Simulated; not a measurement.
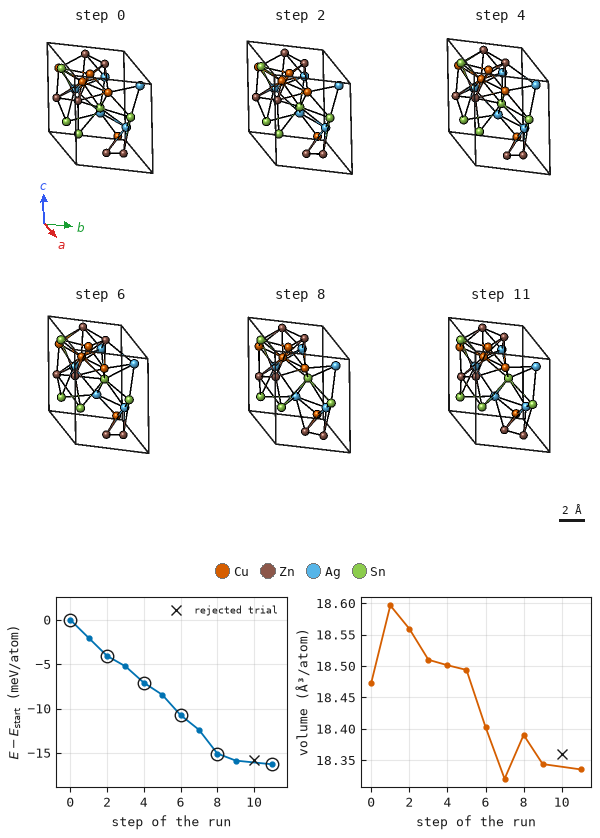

Frames of a relaxation of solid ZnCuAgSn (a generated structure, set up in P1) (coarse preliminary run), marked on the history of the run. The picture is a ball-and-stick view of the cell of the calculation, reduced to other axes (origin shifted), seen from a free direction. Lengths and directions refer to the drawn axes.

Case: elements placed on the bcc lattice with unlike neighbours, relaxed further on a centred mesh.

Theory: DFT PBE, scalar-relativistic, plane waves, PAW.

Input
```yaml
crystal:
  lattice:
    - [-5.0640452117, 5.9605809319, -1.9361022204]
    - [-4.685285499, -2.0848140235, 4.3781663844]
    - [1.6848313781, 5.4301151112, 4.2264602763]
  atoms:
    - { symbol: Cu, position: [0.1437081799, 0.9744821105, 0.9773143546] }
    - { symbol: Cu, position: [0.3728102411, 0.5857507309, 0.0110889778] }
    - { symbol: Cu, position: [0.1571490884, 0.3080974911, 0.1651490068] }
    - { symbol: Cu, position: [0.5245498252, 0.1252455966, 0.4728557602] }
    - { symbol: Cu, position: [0.1913733594, 0.5710359053, 0.7833258404] }
    - { symbol: Zn, position: [0.0307801693, 0.6603209187, 0.1507854785] }
    - { symbol: Zn, position: [0.888857988, 0.0995392652, 0.2746503547] }
    - { symbol: Zn, position: [0.550641031, 0.4939997487, 0.6242922393] }
    - { symbol: Zn, position: [0.3756986378, 0.2274032129, 0.8445117951] }
    - { symbol: Zn, position: [0.4162093491, 0.8461508345, 0.7241208403] }
    - { symbol: Ag, position: [0.3405490971, 0.4782411699, 0.3960330442] }
    - { symbol: Ag, position: [0.1703545665, 0.1380170105, 0.6208021333] }
    - { symbol: Ag, position: [0.7474768198, 0.7957711996, 0.475038303] }
    - { symbol: Ag, position: [0.7488131911, 0.1756225823, 0.6775835248] }
    - { symbol: Ag, position: [0.9318343164, 0.3345836019, 0.9532603374] }
    - { symbol: Sn, position: [0.5871814501, 0.2364641172, 0.1031364182] }
    - { symbol: Sn, position: [0.6420037555, 0.7093044875, 0.1349109635] }
    - { symbol: Sn, position: [0.2867881493, 0.9217572423, 0.2682114168] }
    - { symbol: Sn, position: [0.9731793917, 0.4751887351, 0.5285331412] }
    - { symbol: Sn, position: [0.9155298209, 0.8441355747, 0.7968317506] }
  symmetry: { detect: false }
basis:
  ecutwfc: 420
kpoints:
  mp_grid: { grid: [3, 3, 3] }
hamiltonian:
  xc: pbe
scf:
  occupations: { method: gaussian, width: 0.1 }
  lower_state_search: "off"
output:
  forces: true
  stress: true
  eigenvalues: true
relax:
  adjacent_minimum: "off"
  f_tol: 0.04
  max_steps: 25
  cell: { stress_tol: 0.3 }
```

Run as
```bash
dft run input.yaml --threads 4 --pin off --max-ram 9216MiB --backend cpu --events-out ev --progress --plain --runs-dir out
```

Question: What happens along the run?

Answer: The run was cut off at its time limit before the relaxation converged, so the last structure is only a point on the way. The largest move relative to the cell is that of Sn20, 0.95 Å roughly along [0 3 2]. By element the largest moves are Sn 0.95 Å, Ag 0.86 Å, Zn 0.40 Å, Cu 0.28 Å. The drawn cell changes as follows: a 6.743 → 6.623 Å (−1.8 %), b 7.084 → 6.868 Å (−3.1 %), c 8.057 → 8.367 Å (+3.8 %), α 105.9° → 104.8°, β 93.0° → 94.2°; the volume changes by −0.7 %. Some distances before and after: Ag14–Sn17 4.492 → 2.950 Å, Ag11–Sn20 4.411 → 2.989 Å, Ag11–Sn17 3.125 → 4.164 Å, Cu5–Sn19 2.931 → 3.924 Å. Among the angles between lasting bonds that change: Cu2–Sn17–Ag13 143.1° → 115.5°, Ag13–Sn17–Sn16 110.1° → 84.9°, Sn18–Sn17–Sn20 121.9° → 142.8°. The space group stays P1 (No. 1). The energy falls by 16.3 meV per atom in 10 accepted moves (11 points after the start). The largest force component goes from 0.24 to 0.024 eV/Å. The pressure goes from 0.32 to 0.05 GPa. The line search rejected the trial step at point 10 of the run. From step 0 to 2: Sn17 moves most (0.13 Å), volume +0.5 %, energy −4.1 meV per atom. From step 2 to 4: Sn17 moves most (0.32 Å), volume −0.3 %, energy −3.0 meV per atom. From step 4 to 6: Sn17 moves most (0.38 Å), volume −0.5 %, energy −3.7 meV per atom. From step 6 to 8: Ag14 moves most (0.32 Å), energy −4.3 meV per atom. From step 8 to 11: Ag15 moves most (0.19 Å), volume −0.3 %, energy −1.2 meV per atom.

| step | E − E(0), meV/atom | largest force component, eV/Å | pressure, GPa | volume, Å³/atom | note |
| --- | --- | --- | --- | --- | --- |
| 0 | 0.00 | 0.2388 | 0.32 | 18.474 |  |
| 1 | -2.03 | 0.3057 | -0.06 | 18.597 |  |
| 2 | -4.06 | 0.0733 | -0.03 | 18.559 |  |
| 3 | -5.23 | 0.1296 | 0.13 | 18.510 |  |
| 4 | -7.08 | 0.0901 | 0.03 | 18.501 |  |
| 5 | -8.44 | 0.1823 | -0.13 | 18.494 |  |
| 6 | -10.74 | 0.1021 | 0.01 | 18.403 |  |
| 7 | -12.39 | 0.1296 | 0.18 | 18.320 |  |
| 8 | -15.07 | 0.0925 | -0.16 | 18.390 |  |
| 9 | -15.86 | 0.0583 | -0.02 | 18.344 |  |
| 10 | -15.83 | 0.0954 | -0.02 | 18.360 | rejected |
| 11 | -16.29 | 0.0239 | 0.05 | 18.335 |  |

Run time: the PBE cell relaxation behind this (20 atoms in its input) was stopped at its time limit after 4.4 min of wall time on 4 threads of Intel Xeon 6975P-C (Granite Rapids), with a peak memory of 2.2 GiB. The host was shared, so the time is rough. The program was a development build.
